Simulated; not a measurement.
Run report: GeH$_{4}$SClF, molecular dynamics (part 1 of 4)

System: GeH$_{4}$SClF.
Method: RKS PBE-D4/def2-SVP.

It belongs to a series of runs on one base structure; here: dynamics from the highest image of the converged band.

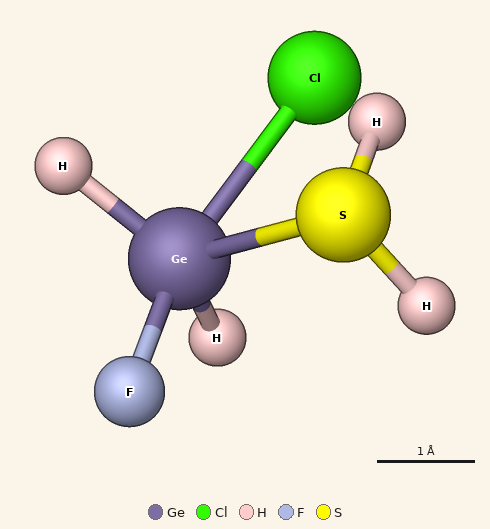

Fig. 1: The structure as given in the input (ball-and-stick view, seen at a tilt). Sticks mark near contacts.

The input:
```yaml
crystal:
  periodic: [false, false, false]
  atoms:
    - { symbol: Ge, position_ang: [-0.230255, 0.081047, -0.113449] }
    - { symbol: Cl, position_ang: [-0.053428, 0.60193, 2.33214] }
    - { symbol: H, position_ang: [0.8504, -0.996466, 0.115567] }
    - { symbol: H, position_ang: [-0.023612, 1.567881, -0.459893] }
    - { symbol: F, position_ang: [-0.870749, -0.542131, -1.663144] }
    - { symbol: S, position_ang: [-2.582451, -0.253433, 0.744262] }
    - { symbol: H, position_ang: [-2.362767, -1.57976, 0.972879] }
    - { symbol: H, position_ang: [-1.838538, 0.142034, 1.930336] }
basis:
  gaussian: { orbitals: def2-SVP }
hamiltonian:
  xc: pbe
  dispersion: d4
md:
  timestep: 0.5
  n_steps: 200
  ensemble: nve
  temperature: 300.0
  initial_velocities: maxwell_boltzmann
  seed: 5336
```

Run on 2 threads of AMD EPYC (Zen 3), 144 GiB of memory available, shared host.

Run as:
```bash
dft run input.yaml --threads 2 --pin off --max-ram 3072MiB --backend cpu --events-out ev --progress --plain --runs-dir out
```

What the program printed:
```
Engine: dft, x86_64-unknown-linux-gnu
Functional definition: PBE
  parameter kappa = 0.804
  parameter beta = 0.06672455060314922
  exchange = pbe_x(kappa = kappa, mu = beta*pi^2/3)
  correlation = pbe_c(beta = beta)
1131 factors; their error is unknown
mean field evaluation 1: about -82618.5921 eV, gradient 4.3e1 eV
mean field evaluation 2: about -82591.9313 eV, gradient 1.3e2 eV
mean field evaluation 4: about -82621.4350 eV, gradient 7.8e0 eV
mean field evaluation 8: about -82621.5470 eV, gradient 2.4e-1 eV
mean field evaluation 16: about -82621.4741 eV, gradient 5.0e-5 eV
mean field -82621.47409434 eV, -3036.2831701204 hartree, gradient 5.0e-5 eV, S^2 0.000000; 0 other end points of the search recorded, 0 dependent functions left out
the calculation of the forces begins
reference -82621.47412481 eV, -3036.2831712402 hartree; 39, 39 occupied and 63, 63 virtual orbitals, 1131 factors
md step     0: t =     0.00 fs  T =   300.0 K  F+E_penalty+E_count = -82621.67670193 eV  E_kin = 0.232668 eV  conserved = -82621.44403394 eV  (26 SCF iters)
these checks for a lower state are left out or cut short: starts, cluster_reference, orbital_swaps, neighbouring_geometries, increment
1131 factors; their error is unknown
mean field -82621.47059067 eV, -3036.2830413629 hartree, gradient 4.6e-5 eV, S^2 0.000000; 0 other end points of the search recorded, 0 dependent functions left out
the calculation of the forces begins
reference -82621.47062108 eV, -3036.2830424806 hartree; 39, 39 occupied and 63, 63 virtual orbitals, 1131 factors
md step     1: t =     0.50 fs  T =   295.8 K  F+E_penalty+E_count = -82621.67340421 eV  E_kin = 0.229394 eV  conserved = -82621.44401050 eV  (26 SCF iters)
[... from here on the SCF iterations and repeated set-up lines of each step are left out, up to the last step ...]
md step     2: t =     1.00 fs  T =   284.1 K  F+E_penalty+E_count = -82621.66424680 eV  E_kin = 0.220344 eV  conserved = -82621.44390260 eV  (26 SCF iters)
md step     3: t =     1.50 fs  T =   267.3 K  F+E_penalty+E_count = -82621.65100105 eV  E_kin = 0.207273 eV  conserved = -82621.44372800 eV  (26 SCF iters)
md step     4: t =     2.00 fs  T =   248.8 K  F+E_penalty+E_count = -82621.63645682 eV  E_kin = 0.192928 eV  conserved = -82621.44352838 eV  (26 SCF iters)
md step     5: t =     2.50 fs  T =   232.6 K  F+E_penalty+E_count = -82621.62376406 eV  E_kin = 0.180405 eV  conserved = -82621.44335938 eV  (26 SCF iters)
md step     6: t =     3.00 fs  T =   222.2 K  F+E_penalty+E_count = -82621.61557409 eV  E_kin = 0.172303 eV  conserved = -82621.44327066 eV  (26 SCF iters)
md step     7: t =     3.50 fs  T =   219.2 K  F+E_penalty+E_count = -82621.61328039 eV  E_kin = 0.169995 eV  conserved = -82621.44328562 eV  (26 SCF iters)
md step     8: t =     4.00 fs  T =   223.4 K  F+E_penalty+E_count = -82621.61666049 eV  E_kin = 0.173268 eV  conserved = -82621.44339219 eV  (27 SCF iters)
md step     9: t =     4.50 fs  T =   232.7 K  F+E_penalty+E_count = -82621.62405452 eV  E_kin = 0.180504 eV  conserved = -82621.44355037 eV  (26 SCF iters)
md step    10: t =     5.00 fs  T =   244.0 K  F+E_penalty+E_count = -82621.63297194 eV  E_kin = 0.189261 eV  conserved = -82621.44371066 eV  (26 SCF iters)
md step    11: t =     5.50 fs  T =   254.0 K  F+E_penalty+E_count = -82621.64085119 eV  E_kin = 0.197018 eV  conserved = -82621.44383294 eV  (26 SCF iters)
md step    12: t =     6.00 fs  T =   260.2 K  F+E_penalty+E_count = -82621.64569230 eV  E_kin = 0.201796 eV  conserved = -82621.44389633 eV  (26 SCF iters)
md step    13: t =     6.50 fs  T =   261.1 K  F+E_penalty+E_count = -82621.64640510 eV  E_kin = 0.202506 eV  conserved = -82621.44389869 eV  (26 SCF iters)
md step    14: t =     7.00 fs  T =   256.6 K  F+E_penalty+E_count = -82621.64286426 eV  E_kin = 0.199013 eV  conserved = -82621.44385089 eV  (26 SCF iters)
md step    15: t =     7.50 fs  T =   247.5 K  F+E_penalty+E_count = -82621.63575324 eV  E_kin = 0.191983 eV  conserved = -82621.44377022 eV  (26 SCF iters)
md step    16: t =     8.00 fs  T =   235.5 K  F+E_penalty+E_count = -82621.62630086 eV  E_kin = 0.182626 eV  conserved = -82621.44367464 eV  (25 SCF iters)
md step    17: t =     8.50 fs  T =   222.3 K  F+E_penalty+E_count = -82621.61599517 eV  E_kin = 0.172415 eV  conserved = -82621.44358030 eV  (26 SCF iters)
md step    18: t =     9.00 fs  T =   209.9 K  F+E_penalty+E_count = -82621.60632067 eV  E_kin = 0.162820 eV  conserved = -82621.44350087 eV  (26 SCF iters)
md step    19: t =     9.50 fs  T =   200.0 K  F+E_penalty+E_count = -82621.59853652 eV  E_kin = 0.155090 eV  conserved = -82621.44344655 eV  (27 SCF iters)
md step    20: t =    10.00 fs  T =   193.5 K  F+E_penalty+E_count = -82621.59350334 eV  E_kin = 0.150078 eV  conserved = -82621.44342522 eV  (26 SCF iters)
md step    21: t =    10.50 fs  T =   191.0 K  F+E_penalty+E_count = -82621.59155855 eV  E_kin = 0.148117 eV  conserved = -82621.44344106 eV  (26 SCF iters)
md step    22: t =    11.00 fs  T =   192.1 K  F+E_penalty+E_count = -82621.59245410 eV  E_kin = 0.148961 eV  conserved = -82621.44349296 eV  (26 SCF iters)
md step    23: t =    11.50 fs  T =   195.7 K  F+E_penalty+E_count = -82621.59537811 eV  E_kin = 0.151804 eV  conserved = -82621.44357393 eV  (26 SCF iters)
md step    24: t =    12.00 fs  T =   200.4 K  F+E_penalty+E_count = -82621.59908036 eV  E_kin = 0.155412 eV  conserved = -82621.44366874 eV  (26 SCF iters)
md step    25: t =    12.50 fs  T =   204.2 K  F+E_penalty+E_count = -82621.60211749 eV  E_kin = 0.158362 eV  conserved = -82621.44375566 eV  (26 SCF iters)
md step    26: t =    13.00 fs  T =   205.5 K  F+E_penalty+E_count = -82621.60319529 eV  E_kin = 0.159385 eV  conserved = -82621.44381047 eV  (26 SCF iters)
md step    27: t =    13.50 fs  T =   203.4 K  F+E_penalty+E_count = -82621.60153953 eV  E_kin = 0.157725 eV  conserved = -82621.44381406 eV  (26 SCF iters)
md step    28: t =    14.00 fs  T =   197.8 K  F+E_penalty+E_count = -82621.59717628 eV  E_kin = 0.153414 eV  conserved = -82621.44376235 eV  (26 SCF iters)
md step    29: t =    14.50 fs  T =   189.9 K  F+E_penalty+E_count = -82621.59098117 eV  E_kin = 0.147310 eV  conserved = -82621.44367118 eV  (26 SCF iters)
md step    30: t =    15.00 fs  T =   181.6 K  F+E_penalty+E_count = -82621.58441568 eV  E_kin = 0.140840 eV  conserved = -82621.44357519 eV  (26 SCF iters)
md step    31: t =    15.50 fs  T =   174.7 K  F+E_penalty+E_count = -82621.57899136 eV  E_kin = 0.135477 eV  conserved = -82621.44351425 eV  (26 SCF iters)
md step    32: t =    16.00 fs  T =   170.4 K  F+E_penalty+E_count = -82621.57566633 eV  E_kin = 0.132152 eV  conserved = -82621.44351402 eV  (26 SCF iters)
md step    33: t =    16.50 fs  T =   168.8 K  F+E_penalty+E_count = -82621.57445672 eV  E_kin = 0.130884 eV  conserved = -82621.44357280 eV  (26 SCF iters)
md step    34: t =    17.00 fs  T =   168.6 K  F+E_penalty+E_count = -82621.57445996 eV  E_kin = 0.130797 eV  conserved = -82621.44366294 eV  (26 SCF iters)
md step    35: t =    17.50 fs  T =   168.3 K  F+E_penalty+E_count = -82621.57427317 eV  E_kin = 0.130528 eV  conserved = -82621.44374490 eV  (26 SCF iters)
md step    36: t =    18.00 fs  T =   166.1 K  F+E_penalty+E_count = -82621.57258927 eV  E_kin = 0.128802 eV  conserved = -82621.44378710 eV  (26 SCF iters)
md step    37: t =    18.50 fs  T =   161.1 K  F+E_penalty+E_count = -82621.56868674 eV  E_kin = 0.124909 eV  conserved = -82621.44377785 eV  (26 SCF iters)
md step    38: t =    19.00 fs  T =   153.3 K  F+E_penalty+E_count = -82621.56263036 eV  E_kin = 0.118906 eV  conserved = -82621.44372477 eV  (26 SCF iters)
md step    39: t =    19.50 fs  T =   143.8 K  F+E_penalty+E_count = -82621.55516989 eV  E_kin = 0.111522 eV  conserved = -82621.44364807 eV  (26 SCF iters)
md step    40: t =    20.00 fs  T =   133.9 K  F+E_penalty+E_count = -82621.54744276 eV  E_kin = 0.103873 eV  conserved = -82621.44357018 eV  (27 SCF iters)
md step    41: t =    20.50 fs  T =   125.2 K  F+E_penalty+E_count = -82621.54063030 eV  E_kin = 0.097122 eV  conserved = -82621.44350879 eV  (26 SCF iters)
md step    42: t =    21.00 fs  T =   118.9 K  F+E_penalty+E_count = -82621.53567832 eV  E_kin = 0.092205 eV  conserved = -82621.44347367 eV  (26 SCF iters)
md step    43: t =    21.50 fs  T =   115.6 K  F+E_penalty+E_count = -82621.53313271 eV  E_kin = 0.089665 eV  conserved = -82621.44346762 eV  (26 SCF iters)
md step    44: t =    22.00 fs  T =   115.5 K  F+E_penalty+E_count = -82621.53308415 eV  E_kin = 0.089596 eV  conserved = -82621.44348857 eV  (26 SCF iters)
md step    45: t =    22.50 fs  T =   118.2 K  F+E_penalty+E_count = -82621.53519093 eV  E_kin = 0.091659 eV  conserved = -82621.44353216 eV  (26 SCF iters)
md step    46: t =    23.00 fs  T =   122.7 K  F+E_penalty+E_count = -82621.53874577 eV  E_kin = 0.095153 eV  conserved = -82621.44359319 eV  (26 SCF iters)
md step    47: t =    23.50 fs  T =   127.8 K  F+E_penalty+E_count = -82621.54276635 eV  E_kin = 0.099102 eV  conserved = -82621.44366469 eV  (26 SCF iters)
md step    48: t =    24.00 fs  T =   132.0 K  F+E_penalty+E_count = -82621.54611187 eV  E_kin = 0.102374 eV  conserved = -82621.44373776 eV  (26 SCF iters)
md step    49: t =    24.50 fs  T =   133.9 K  F+E_penalty+E_count = -82621.54763513 eV  E_kin = 0.103835 eV  conserved = -82621.44380058 eV  (26 SCF iters)
md step    50: t =    25.00 fs  T =   132.2 K  F+E_penalty+E_count = -82621.54638170 eV  E_kin = 0.102544 eV  conserved = -82621.44383756 eV  (26 SCF iters)
md step    51: t =    25.50 fs  T =   126.4 K  F+E_penalty+E_count = -82621.54183323 eV  E_kin = 0.098000 eV  conserved = -82621.44383296 eV  (26 SCF iters)
md step    52: t =    26.00 fs  T =   116.5 K  F+E_penalty+E_count = -82621.53414968 eV  E_kin = 0.090374 eV  conserved = -82621.44377549 eV  (26 SCF iters)
md step    53: t =    26.50 fs  T =   104.0 K  F+E_penalty+E_count = -82621.52432918 eV  E_kin = 0.080663 eV  conserved = -82621.44366576 eV  (26 SCF iters)
md step    54: t =    27.00 fs  T =    91.1 K  F+E_penalty+E_count = -82621.51417341 eV  E_kin = 0.070650 eV  conserved = -82621.44352313 eV  (26 SCF iters)
md step    55: t =    27.50 fs  T =    80.7 K  F+E_penalty+E_count = -82621.50596769 eV  E_kin = 0.062582 eV  conserved = -82621.44338536 eV  (26 SCF iters)
md step    56: t =    28.00 fs  T =    75.5 K  F+E_penalty+E_count = -82621.50188637 eV  E_kin = 0.058588 eV  conserved = -82621.44329865 eV  (26 SCF iters)
md step    57: t =    28.50 fs  T =    77.3 K  F+E_penalty+E_count = -82621.50328271 eV  E_kin = 0.059984 eV  conserved = -82621.44329904 eV  (26 SCF iters)
md step    58: t =    29.00 fs  T =    86.1 K  F+E_penalty+E_count = -82621.51014283 eV  E_kin = 0.066748 eV  conserved = -82621.44339474 eV  (26 SCF iters)
md step    59: t =    29.50 fs  T =    99.8 K  F+E_penalty+E_count = -82621.52096578 eV  E_kin = 0.077406 eV  conserved = -82621.44356022 eV  (26 SCF iters)
md step    60: t =    30.00 fs  T =   115.3 K  F+E_penalty+E_count = -82621.53315458 eV  E_kin = 0.089408 eV  conserved = -82621.44374669 eV  (26 SCF iters)
md step    61: t =    30.50 fs  T =   128.8 K  F+E_penalty+E_count = -82621.54376447 eV  E_kin = 0.099863 eV  conserved = -82621.44390154 eV  (27 SCF iters)
md step    62: t =    31.00 fs  T =   137.1 K  F+E_penalty+E_count = -82621.55031265 eV  E_kin = 0.106325 eV  conserved = -82621.44398813 eV  (26 SCF iters)
md step    63: t =    31.50 fs  T =   138.4 K  F+E_penalty+E_count = -82621.55136703 eV  E_kin = 0.107375 eV  conserved = -82621.44399226 eV  (26 SCF iters)
md step    64: t =    32.00 fs  T =   132.6 K  F+E_penalty+E_count = -82621.54678558 eV  E_kin = 0.102864 eV  conserved = -82621.44392116 eV  (26 SCF iters)
md step    65: t =    32.50 fs  T =   121.0 K  F+E_penalty+E_count = -82621.53762042 eV  E_kin = 0.093824 eV  conserved = -82621.44379663 eV  (26 SCF iters)
md step    66: t =    33.00 fs  T =   105.9 K  F+E_penalty+E_count = -82621.52579007 eV  E_kin = 0.082144 eV  conserved = -82621.44364623 eV  (26 SCF iters)
md step    67: t =    33.50 fs  T =    90.4 K  F+E_penalty+E_count = -82621.51364385 eV  E_kin = 0.070146 eV  conserved = -82621.44349822 eV  (26 SCF iters)
md step    68: t =    34.00 fs  T =    77.5 K  F+E_penalty+E_count = -82621.50351084 eV  E_kin = 0.060133 eV  conserved = -82621.44337740 eV  (26 SCF iters)
md step    69: t =    34.50 fs  T =    69.6 K  F+E_penalty+E_count = -82621.49730035 eV  E_kin = 0.053998 eV  conserved = -82621.44330277 eV  (26 SCF iters)
md step    70: t =    35.00 fs  T =    68.2 K  F+E_penalty+E_count = -82621.49619551 eV  E_kin = 0.052910 eV  conserved = -82621.44328556 eV  (26 SCF iters)
md step    71: t =    35.50 fs  T =    73.7 K  F+E_penalty+E_count = -82621.50047080 eV  E_kin = 0.057143 eV  conserved = -82621.44332825 eV  (26 SCF iters)
md step    72: t =    36.00 fs  T =    85.1 K  F+E_penalty+E_count = -82621.50945169 eV  E_kin = 0.066027 eV  conserved = -82621.44342426 eV  (26 SCF iters)
md step    73: t =    36.50 fs  T =   100.7 K  F+E_penalty+E_count = -82621.52162246 eV  E_kin = 0.078064 eV  conserved = -82621.44355833 eV  (26 SCF iters)
md step    74: t =    37.00 fs  T =   117.5 K  F+E_penalty+E_count = -82621.53487342 eV  E_kin = 0.091165 eV  conserved = -82621.44370803 eV  (26 SCF iters)
md step    75: t =    37.50 fs  T =   132.8 K  F+E_penalty+E_count = -82621.54686309 eV  E_kin = 0.103017 eV  conserved = -82621.44384591 eV  (26 SCF iters)
md step    76: t =    38.00 fs  T =   143.8 K  F+E_penalty+E_count = -82621.55545675 eV  E_kin = 0.111513 eV  conserved = -82621.44394330 eV  (26 SCF iters)
md step    77: t =    38.50 fs  T =   148.5 K  F+E_penalty+E_count = -82621.55918049 eV  E_kin = 0.115205 eV  conserved = -82621.44397504 eV  (26 SCF iters)
md step    78: t =    39.00 fs  T =   146.6 K  F+E_penalty+E_count = -82621.55760613 eV  E_kin = 0.113678 eV  conserved = -82621.44392782 eV  (26 SCF iters)
md step    79: t =    39.50 fs  T =   138.9 K  F+E_penalty+E_count = -82621.55154849 eV  E_kin = 0.107742 eV  conserved = -82621.44380656 eV  (26 SCF iters)
md step    80: t =    40.00 fs  T =   128.1 K  F+E_penalty+E_count = -82621.54296586 eV  E_kin = 0.099326 eV  conserved = -82621.44363978 eV  (26 SCF iters)
md step    81: t =    40.50 fs  T =   117.4 K  F+E_penalty+E_count = -82621.53450608 eV  E_kin = 0.091032 eV  conserved = -82621.44347361 eV  (26 SCF iters)
md step    82: t =    41.00 fs  T =   110.1 K  F+E_penalty+E_count = -82621.52878310 eV  E_kin = 0.085425 eV  conserved = -82621.44335808 eV  (27 SCF iters)
md step    83: t =    41.50 fs  T =   108.7 K  F+E_penalty+E_count = -82621.52761062 eV  E_kin = 0.084284 eV  conserved = -82621.44332653 eV  (25 SCF iters)
md step    84: t =    42.00 fs  T =   113.6 K  F+E_penalty+E_count = -82621.53149411 eV  E_kin = 0.088113 eV  conserved = -82621.44338151 eV  (26 SCF iters)
md step    85: t =    42.50 fs  T =   123.9 K  F+E_penalty+E_count = -82621.53958711 eV  E_kin = 0.096092 eV  conserved = -82621.44349534 eV  (26 SCF iters)
md step    86: t =    43.00 fs  T =   137.3 K  F+E_penalty+E_count = -82621.55010174 eV  E_kin = 0.106476 eV  conserved = -82621.44362602 eV  (26 SCF iters)
md step    87: t =    43.50 fs  T =   151.1 K  F+E_penalty+E_count = -82621.56095406 eV  E_kin = 0.117219 eV  conserved = -82621.44373469 eV  (26 SCF iters)
md step    88: t =    44.00 fs  T =   163.2 K  F+E_penalty+E_count = -82621.57036812 eV  E_kin = 0.126569 eV  conserved = -82621.44379928 eV  (26 SCF iters)
md step    89: t =    44.50 fs  T =   172.0 K  F+E_penalty+E_count = -82621.57724053 eV  E_kin = 0.133425 eV  conserved = -82621.44381561 eV  (26 SCF iters)
md step    90: t =    45.00 fs  T =   177.2 K  F+E_penalty+E_count = -82621.58122585 eV  E_kin = 0.137433 eV  conserved = -82621.44379265 eV  (26 SCF iters)
md step    91: t =    45.50 fs  T =   179.1 K  F+E_penalty+E_count = -82621.58261335 eV  E_kin = 0.138868 eV  conserved = -82621.44374541 eV  (26 SCF iters)
md step    92: t =    46.00 fs  T =   178.5 K  F+E_penalty+E_count = -82621.58210484 eV  E_kin = 0.138417 eV  conserved = -82621.44368795 eV  (26 SCF iters)
md step    93: t =    46.50 fs  T =   176.6 K  F+E_penalty+E_count = -82621.58059021 eV  E_kin = 0.136958 eV  conserved = -82621.44363172 eV  (26 SCF iters)
md step    94: t =    47.00 fs  T =   174.6 K  F+E_penalty+E_count = -82621.57896418 eV  E_kin = 0.135380 eV  conserved = -82621.44358379 eV  (26 SCF iters)
md step    95: t =    47.50 fs  T =   173.4 K  F+E_penalty+E_count = -82621.57800062 eV  E_kin = 0.134452 eV  conserved = -82621.44354895 eV  (26 SCF iters)
md step    96: t =    48.00 fs  T =   173.7 K  F+E_penalty+E_count = -82621.57826868 eV  E_kin = 0.134738 eV  conserved = -82621.44353052 eV  (26 SCF iters)
md step    97: t =    48.50 fs  T =   176.1 K  F+E_penalty+E_count = -82621.58007509 eV  E_kin = 0.136544 eV  conserved = -82621.44353090 eV  (25 SCF iters)
md step    98: t =    49.00 fs  T =   180.3 K  F+E_penalty+E_count = -82621.58342338 eV  E_kin = 0.139872 eV  conserved = -82621.44355170 eV  (26 SCF iters)
md step    99: t =    49.50 fs  T =   186.2 K  F+E_penalty+E_count = -82621.58799437 eV  E_kin = 0.144402 eV  conserved = -82621.44359208 eV  (26 SCF iters)
md step   100: t =    50.00 fs  T =   192.8 K  F+E_penalty+E_count = -82621.59317155 eV  E_kin = 0.149525 eV  conserved = -82621.44364615 eV  (26 SCF iters)
md step   101: t =    50.50 fs  T =   199.1 K  F+E_penalty+E_count = -82621.59814335 eV  E_kin = 0.154442 eV  conserved = -82621.44370179 eV  (26 SCF iters)
md step   102: t =    51.00 fs  T =   204.2 K  F+E_penalty+E_count = -82621.60210023 eV  E_kin = 0.158359 eV  conserved = -82621.44374123 eV  (26 SCF iters)
md step   103: t =    51.50 fs  T =   207.3 K  F+E_penalty+E_count = -82621.60450825 eV  E_kin = 0.160762 eV  conserved = -82621.44374621 eV  (27 SCF iters)
md step   104: t =    52.00 fs  T =   208.5 K  F+E_penalty+E_count = -82621.60537909 eV  E_kin = 0.161673 eV  conserved = -82621.44370649 eV  (26 SCF iters)
md step   105: t =    52.50 fs  T =   208.6 K  F+E_penalty+E_count = -82621.60540684 eV  E_kin = 0.161778 eV  conserved = -82621.44362888 eV  (26 SCF iters)
md step   106: t =    53.00 fs  T =   209.3 K  F+E_penalty+E_count = -82621.60584367 eV  E_kin = 0.162304 eV  conserved = -82621.44353998 eV  (26 SCF iters)
md step   107: t =    53.50 fs  T =   212.2 K  F+E_penalty+E_count = -82621.60807999 eV  E_kin = 0.164601 eV  conserved = -82621.44347857 eV  (26 SCF iters)
md step   108: t =    54.00 fs  T =   218.7 K  F+E_penalty+E_count = -82621.61305447 eV  E_kin = 0.169577 eV  conserved = -82621.44347726 eV  (26 SCF iters)
```

Time and hardware: the PBE-D4/def2-SVP dynamics run behind this (8 atoms in its input) took 5.4 min (wall time) on 2 threads of AMD EPYC 7R43 (Zen 3). The machine was shared, so the time is rough. The program was a development build.
